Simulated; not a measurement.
**The 2H-WS2 bilayer (2H stacking) under a gate**

Wanted: Fermi level and gate voltage of the 2H-WS2 bilayer (2H stacking) as it is charged.

Main program and level: unnamed code; plane-wave DFT, PBE-D3(BJ), built-in PAW.

### Step 1. The structure

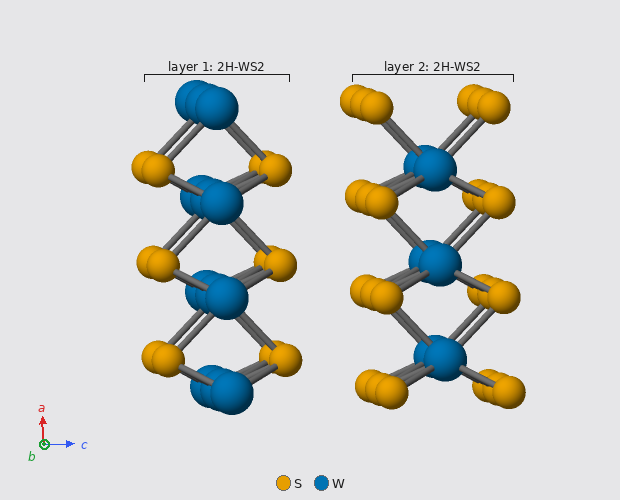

The cell as given, from the side, with the c axis across the page (sulfur orange, tungsten blue). 3×2×1 cells are drawn. Bonds to atoms that aren't drawn are left out. Some periodic images of atoms are drawn too.

The cell holds 6 atoms: 4 S and 2 W. Cell: a = 3.180 Å, b = 3.180 Å, c = 50.951 Å, α = 90.0°, β = 90.0°, γ = 120.0°. Regions: layer 1: 2H-WS2, 3 atoms (2 S and 1 W); layer 2: 2H-WS2, 3 atoms (2 S and 1 W). Vacuum lies along c.

### Step 2. Relaxing the slab

The starting cell is a guess, so the in-plane lattice and the atoms are relaxed first, with the slab cut off from its images along the normal.

Input file input.yaml:

```yaml
crystal:
  lattice:
    - [3.18, 0.0, 0.0]
    - [-1.59, 2.753960784, 0.0]
    - [0.0, 0.0, 50.9512404664]
  atoms:
    - { symbol: S, position: [0.3333333333, 0.6666666667, 0.4023454544] }
    - { symbol: W, position: [0.0, 0.0, 0.4364527716] }
    - { symbol: S, position: [0.3333333333, 0.6666666667, 0.4705600887] }
    - { symbol: S, position: [0.0, 0.0, 0.5294399113] }
    - { symbol: W, position: [0.3333333333, 0.6666666667, 0.5635472284] }
    - { symbol: S, position: [0.0, 0.0, 0.5976545456] }
  periodic: [true, true, false]
kpoints:
  mp_grid: { grid: [12, 12, 1] }
hamiltonian:
  xc: pbe
  dispersion: d3bj
scf:
  occupations: { method: fermi_dirac, width: 0.05 }
  convergence: { dr2_threshold: 1.0e-09 }
relax:
  f_tol: 0.004
  max_steps: 90
  cell: {}
output:
  write_potential: true
  write_density: true
  volumetric_format: npy
```

Launch:

```sh
> dft run input.yaml --threads 4 --pin off --max-ram 16384MiB --backend cpu --events-out ev --progress --plain --runs-dir out
```

Numbers of over 12 decimals in the logs are rounded to 6 here.

Output:

```text
Warning: relax.cell: scf.convergence.dr2_threshold = 1e-9 eV is looser than the 1.50734076334e-10 eV advised for a relaxation that steers and ends on the stress (1e-10 eV for each atom of the cell: 6, times the square of relax.cell.stress_2d_tol = 0.05 N/m over 20.0 Å (the atoms' height at the walk's start and 5 Å past either face), 2.506e-2 GPa, over a crystal's default 0.05). What an SCF threshold leaves in a stress goes as its square root, and in the free energy as the threshold itself, and one threshold admits the most on a small cell: [figures from the program's tests cut] Set scf.convergence.dr2_threshold to 1.50734076334e-10 eV or tighter. [rest of the remark cut]
Engine: dft, aarch64-unknown-linux-gnu
Pseudopotentials: kind: paw
Pseudopotential: S, paw, valence charge 6, recommended cutoff 420 eV (normal), S.paw
Pseudopotential: W, paw, valence charge 14, recommended cutoff 420 eV (normal), W.paw
Functional definition: PBE
  parameter kappa = 0.804
  parameter beta = 0.066725
  exchange = pbe_x(kappa = kappa, mu = beta*pi^2/3)
  correlation = pbe_c(beta = beta)
Crystal: 6 atoms, lattice volume = 446.210 Å³
Basis set: ecut = 420 eV, 8763 PW (Γ), exchange–correlation on 48×48×720 points (8 copies of the dense FFT grid, shifted against one another)
Bands: 32, of which v1, the nominal top of the filled ones, is band 26 counted from 1 (25 counted from 0)
Symmetry: 12 space group operations
Space group: P-3m1 (ITA 164), of the structure as read, at distance tolerance 7.6e-5 Å
k-points: 19 of 144
Non-local potential: S, projectors of the file, l = 0: 2, l = 1: 2, l = 2: 2
Non-local potential: W, projectors of the file, l = 0: 3, l = 1: 2, l = 2: 2, l = 3: 1
PAW form: soft (Blöchl's): semilocal exchange-correlation on the pseudo side does not see the compensation charge
PAW one-centre angular grid: S, 110 points (default); XC on 64 Gauss nodes
PAW one-centre angular grid: W, 590 points (default); XC on 64 Gauss nodes
Initial density: superposition of atomic densities (neutral atoms: chi_scale 0, normalization atom), corrected by the library's trained network
Initial wavefunctions: pseudopotential atomic-orbital guess
Functional: x = pbe(κ = 0.804, μ = 0.219515), c = pbe(β = 0.066725)
SCF iter   1: F=—  HF=-24383.987681 eV  |F-HF|=—  |Δ(HF+E_count)|=         —  Δρ=2.69e-3  dr2=7.74e-2  ethr=1.77e-3  ⟨swp⟩=12.7  Hψ=4375  notcnv=0
preconditioner: auto → Resta (q_TF=auto, 1.907 Å⁻¹)  ε∞=2.9  [insulator: Δε(μ)=1.178 eV  Ē_g=7.694 eV  σ=0.050 eV  W_gap=1.00  n_scr=30 (ndim 8)  ℏωp=10.5 eV  f_vac=0.730  D(μ)=0.00/eV (n_scr^D=0)  ε∞_Penn≈2.9  vacuum switching on, ρ_ref=4.3e-3 e/Å³]
SCF iter   2: F=—  HF=-24384.006767 eV  |F-HF|=—  |Δ(HF+E_count)|=   1.91e-2  Δρ=2.27e-3  dr2=1.68e-1  ethr=1.49e-4  ⟨swp⟩=4.4  Hψ=1566  notcnv=0  defer=17
SCF iter   3: F=—  HF=-24383.995871 eV  |F-HF|=—  |Δ(HF+E_count)|=   1.09e-2  Δρ=1.11e-3  dr2=4.33e-3  ethr=1.49e-4  ⟨swp⟩=3.2  Hψ=1042  notcnv=0  defer=15
SCF iter   4: F=—  HF=-24383.999141 eV  |F-HF|=—  |Δ(HF+E_count)|=   3.27e-3  Δρ=2.90e-4  dr2=1.04e-3  ethr=8.33e-6  ⟨swp⟩=3.4  Hψ=1346  notcnv=0  defer=15
SCF iter   5: F=—  HF=-24383.999051 eV  |F-HF|=—  |Δ(HF+E_count)|=   9.06e-5  Δρ=8.22e-5  dr2=8.26e-5  ethr=2.01e-6  ⟨swp⟩=2.8  Hψ=1009  notcnv=0  defer=15
SCF iter   6: F=—  HF=-24383.999014 eV  |F-HF|=—  |Δ(HF+E_count)|=   3.69e-5  Δρ=3.21e-5  dr2=4.69e-6  ethr=1.59e-7  ⟨swp⟩=3.3  Hψ=1299  notcnv=0  defer=15
SCF iter   7: F=—  HF=-24383.998888 eV  |F-HF|=—  |Δ(HF+E_count)|=   1.26e-4  Δρ=7.87e-6  dr2=5.31e-7  ethr=9.03e-9  ⟨swp⟩=3.3  Hψ=1389  notcnv=0  defer=15
SCF iter   8: F=—  HF=-24383.998888 eV  |F-HF|=—  |Δ(HF+E_count)|=   2.60e-7  Δρ=2.66e-6  dr2=5.85e-8  ethr=1.02e-9  ⟨swp⟩=2.9  Hψ=1157  notcnv=0  defer=15
SCF iter   9: F=—  HF=-24383.998888 eV  |F-HF|=—  |Δ(HF+E_count)|=   2.25e-9  Δρ=4.80e-7  dr2=1.12e-9  ethr=1.13e-10  ⟨swp⟩=3.5  Hψ=1359  notcnv=0  defer=15
SCF iter  10: F=-24383.998888 eV  HF=-24383.998888 eV  |F-HF|=8.19e-10  |Δ(HF+E_count)|=   4.24e-9  Δρ=1.09e-7  dr2=7.25e-11  ethr=1.92e-12  ⟨swp⟩=12.9  Hψ=5362  notcnv=0
SCF 1 converged in 10 iterations: F = -24383.998888 eV  dr2 = 7.25e-11
  greatest PAW one-centre occupation: 1.000 electrons in one spin orbital (limit 2), on the W atom at site 4 (counted from 0), in its partial waves of l = 0
relax step   1: F+E_penalty+E_count = -24383.99888805 eV  Δ(F+E_penalty+E_count) = +0.000e0 eV  max|allowed force component| = 2.684e0 eV/Å  Δτ_max = 0.0000 Å  P = -12.920 N/m  Ω = 446.210 Å³  fix = [c, alpha, beta]  reactions: c -0.000 N/m  (10 SCF iters, accepted)
Crystal: 6 atoms, lattice volume = 441.907 Å³
Basis set: ecut = 420 eV, 8535 PW (Γ), exchange–correlation on 48×48×720 points (8 copies of the dense FFT grid, shifted against one another)
Initial density: handed on by an earlier stage of this run
Initial wavefunctions: those handed on with the density
iter 1 solved again at ethr=9.41e-4 eV; its pass at ethr=3.10e-3 eV (dr2=4.90e-1 eV) is discarded
SCF iter   1: F=—  HF=-24385.044050 eV  |F-HF|=—  |Δ(HF+E_count)|=         —  Δρ=8.30e-3  dr2=5.20e-1  ethr=9.41e-4  ⟨swp⟩=2.0  Hψ=5347  notcnv=0
eigensolver tolerance schedule calibrated: the retry pair's looser diagonalisation under-reported the residual by θ = 0.06 (0.11/decade); ethr = c·dr2/N_el runs at the constant in force after the calibration composes with the one it found (an armed cap, an earlier calibration), c = 7.8e-2
preconditioner: auto → Resta (q_TF=auto, 1.910 Å⁻¹)  ε∞=2.6  [insulator: Δε(μ)=1.365 eV  Ē_g=8.405 eV  σ=0.050 eV  W_gap=1.00  n_scr=30 (ndim 8)  ℏωp=10.6 eV  f_vac=0.740  D(μ)=0.00/eV (n_scr^D=0)  ε∞_Penn≈2.6  vacuum switching on, ρ_ref=5.1e-3 e/Å³]
SCF iter   2: F=—  HF=-24384.975454 eV  |F-HF|=—  |Δ(HF+E_count)|=   6.86e-2  Δρ=4.49e-3  dr2=1.90e-1  ethr=7.83e-4  ⟨swp⟩=4.7  Hψ=1323  notcnv=0  defer=1
SCF iter   3: F=—  HF=-24384.943350 eV  |F-HF|=—  |Δ(HF+E_count)|=   3.21e-2  Δρ=2.35e-3  dr2=2.10e-2  ethr=2.86e-4  ⟨swp⟩=3.8  Hψ=1336  notcnv=0  defer=13
SCF iter   4: F=—  HF=-24384.940036 eV  |F-HF|=—  |Δ(HF+E_count)|=   3.31e-3  Δρ=5.21e-4  dr2=1.68e-3  ethr=3.16e-5  ⟨swp⟩=3.3  Hψ=1259  notcnv=0  defer=13
SCF iter   5: F=—  HF=-24384.940162 eV  |F-HF|=—  |Δ(HF+E_count)|=   1.26e-4  Δρ=2.48e-4  dr2=2.10e-3  ethr=2.53e-6  ⟨swp⟩=3.4  Hψ=1300  notcnv=0  defer=13
SCF iter   6: F=—  HF=-24384.939977 eV  |F-HF|=—  |Δ(HF+E_count)|=   1.86e-4  Δρ=8.57e-5  dr2=4.28e-5  ethr=2.53e-6  ⟨swp⟩=2.6  Hψ=864  notcnv=0  defer=13
SCF iter   7: F=—  HF=-24384.940082 eV  |F-HF|=—  |Δ(HF+E_count)|=   1.06e-4  Δρ=2.49e-5  dr2=4.72e-6  ethr=6.44e-8  ⟨swp⟩=3.4  Hψ=1420  notcnv=0  defer=13
[...]
SCF iter   4: F=—  HF=-24385.001845 eV  |F-HF|=—  |Δ(HF+E_count)|=   4.76e-3  Δρ=1.33e-3  dr2=1.49e-2  ethr=1.68e-4  ⟨swp⟩=2.9  Hψ=995  notcnv=0  defer=9
SCF iter   5: F=—  HF=-24385.001019 eV  |F-HF|=—  |Δ(HF+E_count)|=   8.26e-4  Δρ=4.85e-4  dr2=1.26e-3  ethr=2.87e-5  ⟨swp⟩=3.2  Hψ=1162  notcnv=0  defer=9
SCF iter   6: F=—  HF=-24385.002515 eV  |F-HF|=—  |Δ(HF+E_count)|=   1.50e-3  Δρ=8.46e-4  dr2=5.15e-3  ethr=2.41e-6  ⟨swp⟩=3.7  Hψ=1547  notcnv=0  defer=5
SCF iter   7: F=—  HF=-24385.000951 eV  |F-HF|=—  |Δ(HF+E_count)|=   1.56e-3  Δρ=8.10e-5  dr2=5.70e-5  ethr=2.41e-6  ⟨swp⟩=2.9  Hψ=1275  notcnv=0  defer=5
SCF iter   8: F=—  HF=-24385.000949 eV  |F-HF|=—  |Δ(HF+E_count)|=   1.73e-6  Δρ=8.50e-6  dr2=6.78e-7  ethr=1.10e-7  ⟨swp⟩=3.4  Hψ=1367  notcnv=0  defer=5
SCF iter   9: F=—  HF=-24385.000818 eV  |F-HF|=—  |Δ(HF+E_count)|=   1.31e-4  Δρ=2.05e-6  dr2=2.81e-8  ethr=1.30e-9  ⟨swp⟩=4.1  Hψ=1570  notcnv=0  defer=6
SCF iter  10: F=-24385.000818 eV  HF=-24385.000818 eV  |F-HF|=7.75e-10  |Δ(HF+E_count)|=   1.80e-8  Δρ=3.83e-7  dr2=5.76e-10  ethr=1.92e-12  ⟨swp⟩=12.9  Hψ=6622  notcnv=0
SCF 3 converged in 10 iterations: F = -24385.000818 eV  dr2 = 5.76e-10
relax step   3: F+E_penalty+E_count = -24385.00081797 eV  Δ(F+E_penalty+E_count) = -6.086e-2 eV  max|allowed force component| = 1.393e-1 eV/Å  Δτ_max = 0.1924 Å  P = -0.247 N/m  Ω = 438.797 Å³  energy of the carried Pulay correction = +2.705e-4 eV  fix = [c, alpha, beta]  reactions: c -0.000 N/m  (10 SCF iters, accepted)
[...]
relax step   4: F+E_penalty+E_count = -24384.99888484 eV  Δ(F+E_penalty+E_count) = +1.933e-3 eV  max|allowed force component| = 4.306e-2 eV/Å  Δτ_max = 0.1127 Å  P = +0.198 N/m  Ω = 439.620 Å³  energy of the carried Pulay correction = +2.403e-4 eV  fix = [c, alpha, beta]  (11 SCF iters, rejected (line search))
[...]
relax step   5: F+E_penalty+E_count = -24385.00423413 eV  Δ(F+E_penalty+E_count) = -3.416e-3 eV  max|allowed force component| = 6.984e-3 eV/Å  Δτ_max = 0.0371 Å  P = +0.042 N/m  Ω = 439.549 Å³  energy of the carried Pulay correction = +2.429e-4 eV  fix = [c, alpha, beta]  reactions: c +0.000 N/m  (11 SCF iters, accepted)
[...]
relax step   6: F+E_penalty+E_count = -24385.00431506 eV  Δ(F+E_penalty+E_count) = -8.093e-5 eV  max|allowed force component| = 1.233e-3 eV/Å  Δτ_max = 0.0104 Å  P = -0.000 N/m  Ω = 439.722 Å³  energy of the carried Pulay correction = +2.365e-4 eV  fix = [c, alpha, beta]  reactions: c -0.000 N/m  (9 SCF iters, accepted)
Initial wavefunctions: pseudopotential atomic-orbital guess (no wavefunctions were taken with the density)
iter 1 solved again at ethr=1.22e-7 eV; its pass at ethr=3.10e-3 eV (dr2=6.36e-5 eV) is discarded
SCF iter   1: F=—  HF=-24385.004258 eV  |F-HF|=—  |Δ(HF+E_count)|=         —  Δρ=1.20e-5  dr2=9.21e-8  ethr=1.22e-7  ⟨swp⟩=7.3  Hψ=8108  notcnv=0
preconditioner: auto → Resta (q_TF=auto, 1.911 Å⁻¹)  ε∞=2.6  [insulator: Δε(μ)=1.352 eV  Ē_g=8.428 eV  σ=0.050 eV  W_gap=1.00  n_scr=30 (ndim 8)  ℏωp=10.6 eV  f_vac=0.745  D(μ)=0.00/eV (n_scr^D=0)  ε∞_Penn≈2.6  vacuum switching on, ρ_ref=5.2e-3 e/Å³]
SCF iter   2: F=—  HF=-24385.004048 eV  |F-HF|=—  |Δ(HF+E_count)|=   2.10e-4  Δρ=6.09e-6  dr2=2.57e-8  ethr=1.77e-10  ⟨swp⟩=5.3  Hψ=2127  notcnv=0
SCF iter   3: F=—  HF=-24385.004048 eV  |F-HF|=—  |Δ(HF+E_count)|=   1.76e-8  Δρ=1.66e-6  dr2=3.59e-8  ethr=4.94e-11  ⟨swp⟩=2.9  Hψ=1272  notcnv=0
SCF iter   4: F=-24385.004048 eV  HF=-24385.004048 eV  |F-HF|=6.55e-11  |Δ(HF+E_count)|=   5.13e-9  Δρ=3.61e-7  dr2=3.08e-10  ethr=1.92e-12  ⟨swp⟩=16.5  Hψ=6835  notcnv=0
SCF 7 converged in 4 iterations: F = -24385.004048 eV  dr2 = 3.08e-10
relax step   7: F+E_penalty+E_count = -24385.00404823 eV  Δ(F+E_penalty+E_count) = +2.668e-4 eV  max|allowed force component| = 1.236e-3 eV/Å  Δτ_max = 0.0000 Å  P = +0.004 N/m  Ω = 439.722 Å³  fix = [c, alpha, beta]  reactions: c +0.000 N/m  stress off target by 4.09e-3 N/m on what of the cell is left free  SCF on the basis re-selected at this cell (its energy is not comparable with the rows above)  (4 SCF iters)
basis re-selected at this cell: Δ(F+E_penalty+E_count) = +2.668e-4 eV, ΔP = +0.004 N/m vs the last step (what re-selecting the basis moved, of the pressure what is left beyond the Pulay correction that the steps carried, after the strain that the cell walked since its last selection, with what the two solves' SCF thresholds leave and, on support functions, any second-order correction that the steps lacked; it is no m [...]
WARN: The output density's exchange-correlation potential varies sharply where the density is thin. Do not read a vacuum level from v_tot or v_xc, or from such a field of the output density. On a cell that repeats whose density bears no net charge and no dipole along the vacuum's axis use v_es (v_loc + v_h of the components); under efield.dipole_correction with no amplitude use v_es + v_field, which holds any externa [...]
SCF converged after 4 iterations
Free energy (F): -24385.004048 eV
Harris-Foulkes:  -24385.004048 eV  (|F-HF|=6.55e-11)
Internal energy: -24385.004048 eV  (E = F + TS)
E sigma→0 (E₀):  -24385.004048 eV
Entropy (-TS):   -0.000000 eV (-0.000 meV/atom)
Fermi energy:    -4.633431 eV
--- Per-component energies (eV) ---
  E_band       = -1244.906790
  E_kinetic    = 1333.567864
  E_local      = -257659.496126  (includes V_loc(G=0)·N_el)
  E_nonlocal   = 114.698927
  E_hartree    = 128033.576658
  E_xc         = -924.722791
  E_vxc        = -830.610976  (∫ρ·V_xc dr)
  E_paw        = -19526.293191  (= ΣΔE_a)
  E_vpaw       = -270.222174  (= ΣTr[D̂ρ^β])
  E_aug_tail   = -0.000124  (compensation charges beyond the density's cutoff)
  E_ewald      = 124245.881680
  E_disp       = -2.216944  (pairwise vdW)
  E_smearing   = -0.000000  (= −TS)
  E_closure    = 0.000000  (closes the sum)
  Σ components = -24385.004048   (vs F -24385.004048, Δ=0.00e0)
--- Forces (eV/Å), atoms counted from 1 ---
  atom   1  S      0.00000000     0.00000000     0.00076199
  atom   2  W     -0.00000000    -0.00000000    -0.00123638
  atom   3  S      0.00000000     0.00000000    -0.00086209
  atom   4  S      0.00000000    -0.00000000     0.00086209
  atom   5  W      0.00000000     0.00000000     0.00123638
  atom   6  S      0.00000000    -0.00000000    -0.00076199
  max |Σ_I F_I| component: 3.47e-18 eV/Å
--- 2D stress c σ (N/m, compression-positive) ---
        0.004087       0.000000       0.000000
        0.000000       0.004087       0.000000
        0.000000       0.000000       0.000000
  P = ½ c Tr σ = 0.0041 N/m
--- Band table (eV; the first three rows and the last of 19) ---
  k-point 0: bands = [... 22 lower, -7.2438, -7.2438, -6.0169, -5.2665, -2.7690, -2.7690, -2.7510, -2.7510, ... 2 higher]
  k-point 1: bands = [... 22 lower, -7.2023, -6.8949, -6.0353, -5.4341, -2.8997, -2.8674, -2.8543, -2.7982, ... 2 higher]
  k-point 2: bands = [... 22 lower, -7.2872, -6.8877, -6.1928, -5.9503, -3.4203, -3.1255, -3.0249, -2.8826, ... 2 higher]
  k-point 18: bands = [... 22 lower, -8.0861, -8.0861, -5.7604, -5.6400, -3.7605, -3.7605, -2.7685, -2.0923, ... 2 higher]
  the weakly bound empty levels are not read free of the cell's end (no_gap_told)
--- Relaxed structure (6 steps of the walk, 5 accepted, 1 SCFs on fresh bases) ---
  F+E_penalty+E_count = -24385.00404823 eV   max|allowed force component| = 1.236e-3 eV/Å   (the final SCF, on the basis selected at the relaxed cell)
  cell:  # Å, volume = 439.7218 Å³
    - [3.156794, 0, 0]
    - [-1.578397, 2.733864, 0]
    - [0, 0, 50.9512404664]
  atoms:
    - { symbol: S, position: [0.333333, 0.666667, 0.409380] }
    - { symbol: W, position: [1.1546296804492776e-17, -5.08852219630634e-17, 0.440322] }
    - { symbol: S, position: [0.333333, 0.666667, 0.471227] }
    - { symbol: S, position: [8.85670607064557e-18, -5.08852219630634e-17, 0.528773] }
    - { symbol: W, position: [0.333333, 0.666667, 0.559678] }
    - { symbol: S, position: [5.080487898714885e-18, -5.08852219630634e-17, 0.590620] }
```

Wall time 44 s (4 threads of Arm Neoverse V1, shared host); peak memory 0.94 GiB; 2.8 min of CPU time.

Relaxation path:

```
step  energy less that of the first step (eV)  largest force component (eV/Å)  volume (Å³)
   1                                   0.0000                          2.6840       446.21
   2                                  -0.9411                          0.6414       441.91
   3                                  -1.0019                          0.1393       438.80
   4                                  -1.0000                          0.0431       439.62
   5                                  -1.0053                          0.0070       439.55
   6                                  -1.0054                          0.0012       439.72
  7*                                  -1.0052                          0.0012       439.72
```

Relaxation steps marked * repeat the geometry before them on a plane-wave basis chosen anew for their cell, so energy and pressure can jump there. Relaxation step 4 was tried and not accepted.

The run keeps the 12 symmetry operations that it works with, so distortions that break them were not tested.

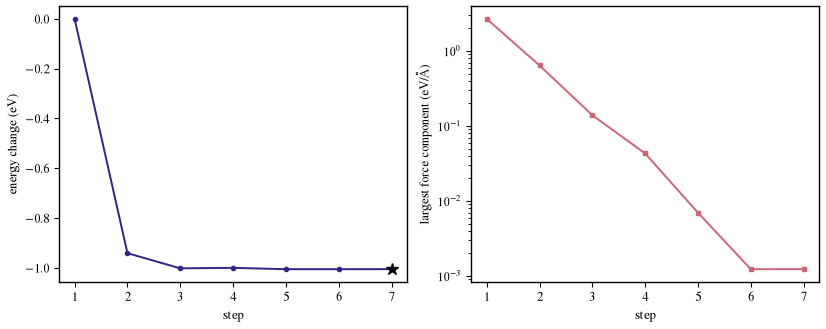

Energy and largest force along the relaxation. Stars mark steps on a basis chosen anew.

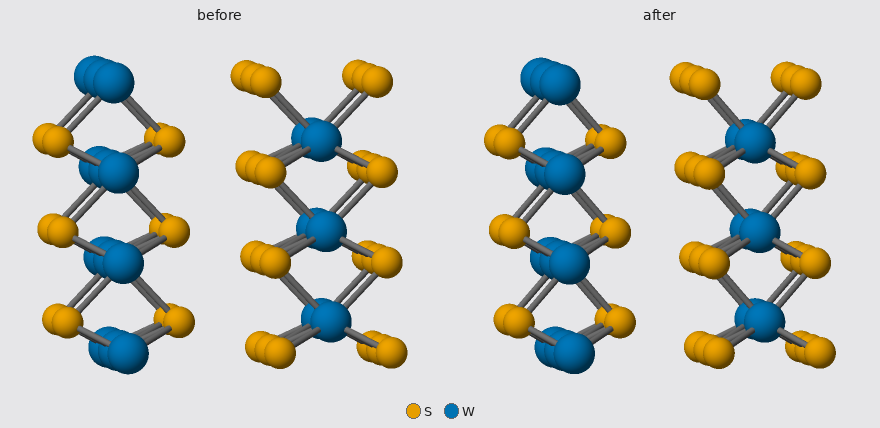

Before and after, at one scale. Bonds to atoms that aren't drawn are left out.

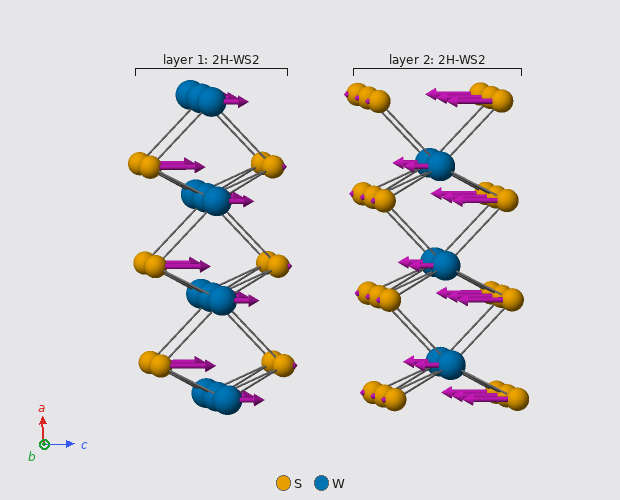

Displacements in the relaxation, exaggerated, measured against the changing cell; the longest in the cell stands for 0.36 Å. Bonds to atoms that aren't drawn are left out. 3×2×1 cells are drawn. Some periodic images of atoms are drawn too.

```
cell as run  before  after  change
      a (Å)   3.180  3.157  -0.7 %
      b (Å)   3.180  3.157  -0.7 %
```

The atoms that moved most (Å, along periodic axes as changes of fractional coordinates times the final cell, across vacuum about the mean position):

```
atom     dx     dy      dz  length
  S6  0.000  0.000  -0.358   0.358
  S1  0.000  0.000   0.358   0.358
  W2  0.000  0.000   0.197   0.197
  W5  0.000  0.000  -0.197   0.197
  S4  0.000  0.000  -0.034   0.034
  S3  0.000  0.000   0.034   0.034
```

Final coordinates:

```cif
data_structure
_symmetry_space_group_name_H-M 'P 1'
_symmetry_Int_Tables_number 1
_cell_length_a 3.1568
_cell_length_b 3.1568
_cell_length_c 50.9512
_cell_angle_alpha 90.000
_cell_angle_beta 90.000
_cell_angle_gamma 120.000
_cell_volume 439.72
loop_
_atom_site_label
_atom_site_type_symbol
_atom_site_fract_x
_atom_site_fract_y
_atom_site_fract_z
_atom_site_occupancy
S1 S 0.33333 0.66667 0.40938 1
W2 W 0.00000 0.00000 0.44032 1
S3 S 0.33333 0.66667 0.47123 1
S4 S 0.00000 0.00000 0.52877 1
W5 W 0.33333 0.66667 0.55968 1
S6 S 0.00000 0.00000 0.59062 1
```

The lattice constant a goes from 3.180 to 3.157 Å.

(Part 1 of 4 ends here.)

[Logs are printed without paths, hosts, clocks, repeated set-up lines and the standing remarks that a program may print on its own settings, such as how far it seeks lower states.]

[Hosts, paths, dates, database ids (printed as entryN), source tags and the programs' standing remarks are cut or masked in the printed files.]

[Maps of the electrostatic potential energy from the program leave out the sawtooth potential of an applied field or a dipole correction, so their vacuum need not be flat; planar profiles and work functions include it.]
